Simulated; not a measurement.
## BN2H7: geometry relaxation (part 1 of 2)

System: BN2H7.
Method: RKS B3LYP-D4/6-31G*.

The input holds or restrains some coordinates. It belongs to a series of runs on one base structure; here: pulled along the bonds that form and break, towards end A. Figures and captions count atoms from 1; the log counts them from 0 in places.

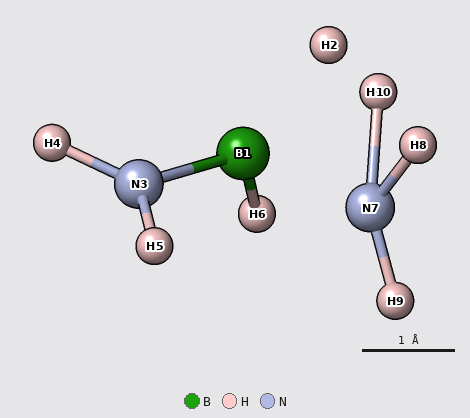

Figure 1. The starting structure (ball-and-stick view, seen at a tilt; atoms are numbered from 1 in the order of the input). Bond lengths as drawn: B–H 1.19 Å, B–N 1.55 Å and H–N 1.06 to 1.30 Å.

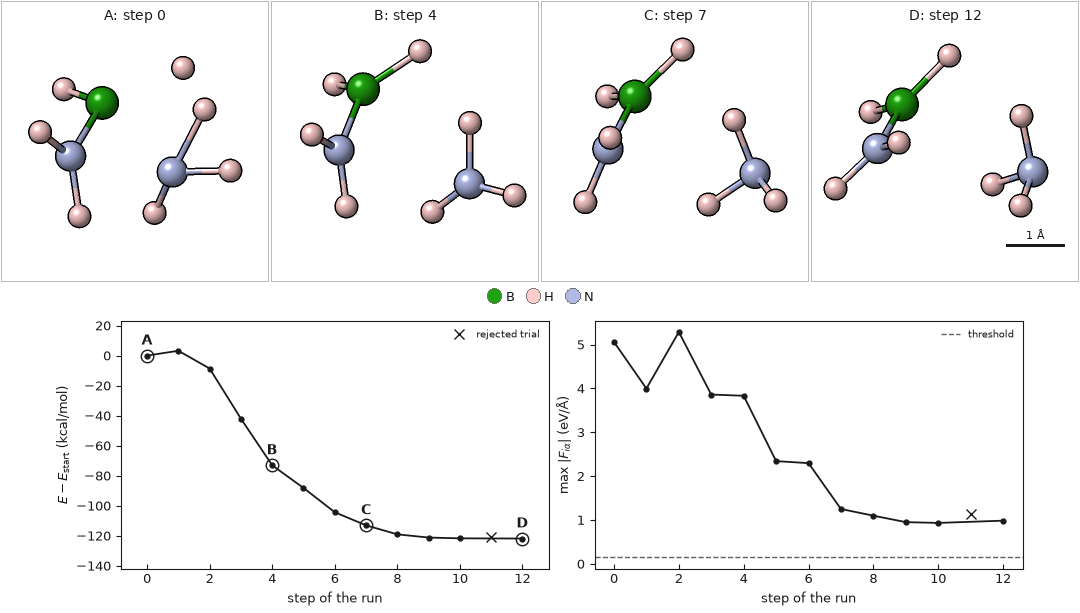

Figure 2. Frames of the restrained relaxation (ball-and-stick view, seen at a tilt) above the curves, on which the letters mark them (the first geometry is step 0 here and step 1 in the log).

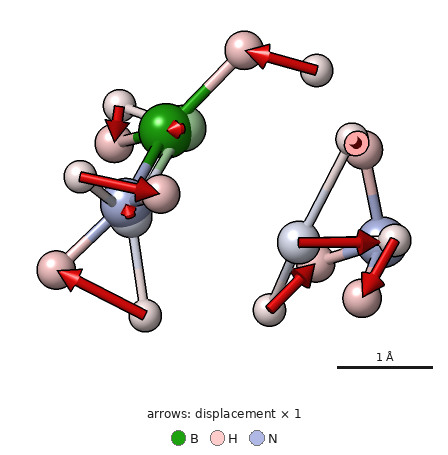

Figure 3. Start (faint) and end (solid) with the displacements as red arrows, at true length (ball-and-stick view, seen at a tilt). The two geometries are laid on each other by the best rigid fit. Over 12 geometry steps the energy falls by 121.8 kcal/mol. Largest force component: 5.1 eV/Å at the start, 0.99 eV/Å at the end. The line search rejected the trial step at point 11 (counted from 0) and went back. The largest move after the best rigid fit is that of H5, 1.06 Å. By element the largest moves are H 1.06 Å, N 0.91 Å, B 0.21 Å. Distances before and after: B1–H2 1.540 → 1.193 Å, N7–H10 1.302 → 1.038 Å, B1–N3 1.550 → 1.396 Å, N3–H4 1.060 → 1.010 Å. New bonds form: B1–H2 (1.54 → 1.19 Å). Among the angles that change: H9–N7–H10 156.9° → 105.9°, H8–N7–H10 57.9° → 105.7°, H8–N7–H9 120.0° → 106.6°. (Atoms are counted from 1 in the order of the input.)

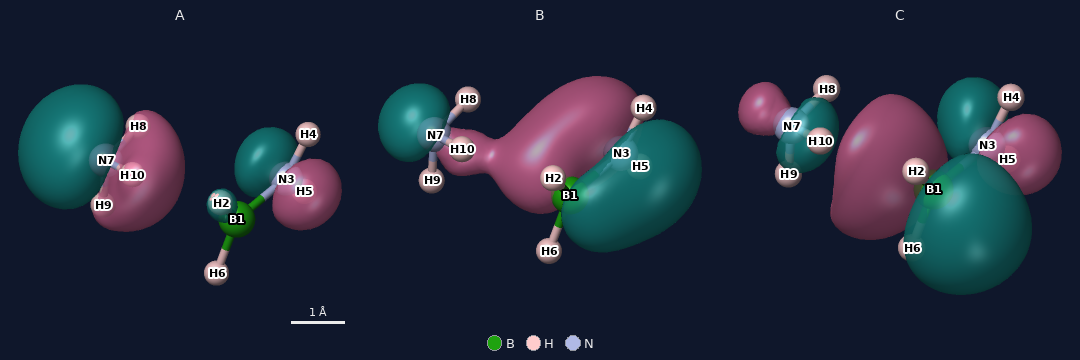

Figure 4. Three frontier orbitals at ±0.1 Å⁻³ᐟ² (teal and pink are the two phases). B is the HOMO−1 (−8.25 eV). A is the HOMO (−6.70 eV). C is the LUMO (0.68 eV). By Hirshfeld shares it lies mainly on B1 (50 %), N3 (20 %) and N7 (10 %). The HOMO–LUMO gap is 7.38 eV between the orbital energies.

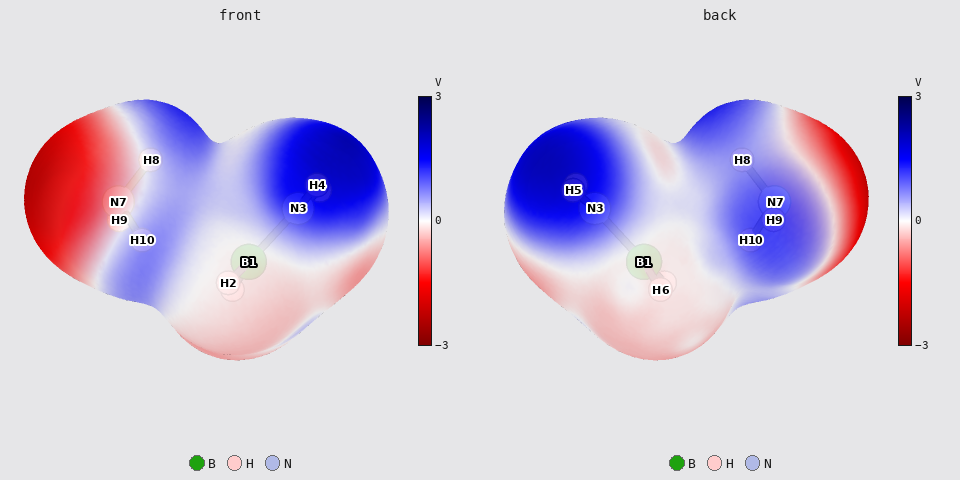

Figure 5. The electrostatic potential painted on the density surface at 0.002 e/bohr³, seen face on and from behind; red is negative and blue positive. A positive charge is drawn to the negative regions and a negative charge to the positive ones.

These pictures come from the run below.

The input:
```yaml
crystal:
  periodic: [false, false, false]
  atoms:
    - { symbol: B, position_ang: [0.0, 0.0, 0.0] }
    - { symbol: H, position_ang: [0.0, 0.0, 1.54] }
    - { symbol: "N", position_ang: [1.3423, 0.0, -0.775] }
    - { symbol: H, position_ang: [1.8089, -0.9179, -1.0268] }
    - { symbol: H, position_ang: [1.7937, 0.9179, -1.0532] }
    - { symbol: H, position_ang: [-1.0305, 0.0, -0.595] }
    - { symbol: "N", position_ang: [0.0829, 1.7537, 0.5833] }
    - { symbol: H, position_ang: [0.4765, 1.9752, 1.5423] }
    - { symbol: H, position_ang: [-0.2631, 2.537, -0.0414] }
    - { symbol: H, position_ang: [0.0424, 0.8968, 1.5631] }
basis:
  gaussian: { orbitals: "6-31G*" }
hamiltonian:
  xc: b3lyp
  dispersion: d4
relax:
  f_tol: 0.15
  max_steps: 25
  restrain:
    - { distance: [0, 6], at: 2.75, k: 30.0 }
    - { distance: [9, 1], at: 1.86, k: 30.0 }
    - { distance: [0, 1], at: 1.19, k: 30.0 }
    - { distance: [9, 6], at: 1.06, k: 30.0 }
output:
  orbitals: {}
```

Command:
```bash
dft run input.yaml --threads 1 --pin off --max-ram 2048MiB --backend cpu --events-out ev --progress --plain --runs-dir out
```

Log:
```
The last accepted step is kept in [file] (removed where the run ends without a failure and the disk answers)
Engine: dft, aarch64-unknown-linux-gnu
Functional definition: B3LYP
  parameter a0 = 0.2
  parameter ax = 0.72
  parameter ac = 0.81
  exchange = (1 - a0 - ax)*slater_x + ax*b88_x + a0*exact_x
  correlation = (1 - ac)*vwn_rpa_c + ac*lyp_c
729 factors; integrals over basis functions are off by at most 6.4e-4 eV
mean field evaluation 1: about -3756.1611 eV, gradient 7.0e1 eV
mean field evaluation 2: about -3730.7305 eV, gradient 1.2e2 eV
mean field evaluation 4: about -3765.6485 eV, gradient 8.4e0 eV
mean field evaluation 8: about -3765.7899 eV, gradient 1.0e-1 eV
mean field -3765.78993229 eV, -138.3902274675 hartree, gradient 2.9e-5 eV, S^2 0.000000; 0 other end points of the search recorded, 0 dependent functions left out
the calculation of the forces begins
reference -3765.79011931 eV, -138.3902343406 hartree; 13, 13 occupied and 46, 46 virtual orbitals, 729 factors
relax step   1: F+E_penalty+E_count = -3765.98895293 eV  Δ(F+E_penalty+E_count) = +0.000e0 eV  max|allowed force component| = 5.060e0 eV/Å  E_restraint = 28.74623267 eV  max|allowed force component, restraints' pulls added| = 3.163e1 eV/Å  Δτ_max = 0.0000 Å  (25 SCF iters, accepted)
  distance B 0 - N 6 = 1.8500 Å
  distance H 9 - H 1 = 0.8981 Å
  distance B 0 - H 1 = 1.5400 Å
  distance H 9 - N 6 = 1.3023 Å
these checks for a lower state are left out or cut short: starts, cluster_reference, orbital_swaps, neighbouring_geometries, increment
729 factors; integrals over basis functions are off by at most 7.2e-4 eV
mean field evaluation 16: about -3764.6415 eV, gradient 1.3e1 eV
mean field -3765.64801828 eV, -138.3850122238 hartree, gradient 1.9e-5 eV, S^2 0.000000; 0 other end points of the search recorded, 0 dependent functions left out
[... from here on the field's lines of each further geometry are left out, up to the last ...]
relax step   2: F+E_penalty+E_count = -3765.84883741 eV  Δ(F+E_penalty+E_count) = +1.401e-1 eV  max|allowed force component| = 3.998e0 eV/Å  E_restraint = 14.13450228 eV  max|allowed force component, restraints' pulls added| = 2.078e1 eV/Å  Δτ_max = 0.1948 Å  (29 SCF iters, accepted)
relax step   3: F+E_penalty+E_count = -3766.36119912 eV  Δ(F+E_penalty+E_count) = -5.124e-1 eV  max|allowed force component| = 5.288e0 eV/Å  E_restraint = 4.29265839 eV  max|allowed force component, restraints' pulls added| = 1.037e1 eV/Å  Δτ_max = 0.1948 Å  (29 SCF iters, accepted)
relax step   4: F+E_penalty+E_count = -3767.80999211 eV  Δ(F+E_penalty+E_count) = -1.449e0 eV  max|allowed force component| = 3.861e0 eV/Å  E_restraint = 0.56104596 eV  max|allowed force component, restraints' pulls added| = 3.861e0 eV/Å  Δτ_max = 0.1947 Å  (27 SCF iters, accepted)
relax step   5: F+E_penalty+E_count = -3769.15637209 eV  Δ(F+E_penalty+E_count) = -1.346e0 eV  max|allowed force component| = 3.833e0 eV/Å  E_restraint = 0.05919695 eV  max|allowed force component, restraints' pulls added| = 2.753e0 eV/Å  Δτ_max = 0.1930 Å  (28 SCF iters, accepted)
relax step   6: F+E_penalty+E_count = -3769.81023459 eV  Δ(F+E_penalty+E_count) = -6.539e-1 eV  max|allowed force component| = 2.343e0 eV/Å  E_restraint = 0.04987772 eV  max|allowed force component, restraints' pulls added| = 2.438e0 eV/Å  Δτ_max = 0.2000 Å  (29 SCF iters, accepted)
relax step   7: F+E_penalty+E_count = -3770.51168677 eV  Δ(F+E_penalty+E_count) = -7.015e-1 eV  max|allowed force component| = 2.297e0 eV/Å  E_restraint = 0.05176731 eV  max|allowed force component, restraints' pulls added| = 3.288e0 eV/Å  Δτ_max = 0.1947 Å  (28 SCF iters, accepted)
relax step   8: F+E_penalty+E_count = -3770.89038723 eV  Δ(F+E_penalty+E_count) = -3.787e-1 eV  max|allowed force component| = 1.252e0 eV/Å  E_restraint = 0.02285155 eV  max|allowed force component, restraints' pulls added| = 1.172e0 eV/Å  Δτ_max = 0.1950 Å  (26 SCF iters, accepted)
relax step   9: F+E_penalty+E_count = -3771.15063975 eV  Δ(F+E_penalty+E_count) = -2.603e-1 eV  max|allowed force component| = 1.100e0 eV/Å  E_restraint = 0.01720301 eV  max|allowed force component, restraints' pulls added| = 5.832e-1 eV/Å  Δτ_max = 0.2000 Å  (26 SCF iters, accepted)
relax step  10: F+E_penalty+E_count = -3771.24326435 eV  Δ(F+E_penalty+E_count) = -9.262e-2 eV  max|allowed force component| = 9.524e-1 eV/Å  E_restraint = 0.01052487 eV  max|allowed force component, restraints' pulls added| = 1.577e-1 eV/Å  Δτ_max = 0.2000 Å  (26 SCF iters, accepted)
relax step  11: F+E_penalty+E_count = -3771.26617260 eV  Δ(F+E_penalty+E_count) = -2.291e-2 eV  max|allowed force component| = 9.339e-1 eV/Å  E_restraint = 0.01021748 eV  max|allowed force component, restraints' pulls added| = 7.091e-2 eV/Å  Δτ_max = 0.1854 Å  (25 SCF iters, accepted)
relax step  12: F+E_penalty+E_count = -3771.23564664 eV  Δ(F+E_penalty+E_count) = +3.053e-2 eV  max|allowed force component| = 1.146e0 eV/Å  E_restraint = 0.01359171 eV  max|allowed force component, restraints' pulls added| = 1.193e0 eV/Å  Δτ_max = 0.1982 Å  (26 SCF iters, rejected (line search))
the calculation of the forces begins
reference -3771.10316979 eV, -138.5854853444 hartree; 13, 13 occupied and 46, 46 virtual orbitals, 729 factors
```

Time and hardware: a run of the B3LYP-D4/6-31G* relaxation behind this (10 atoms in its input) needed 27 s of wall time on one thread of Arm Neoverse V1, with a peak memory of 0.11 GiB. The host was shared, so the time is rough. The program was a development build.
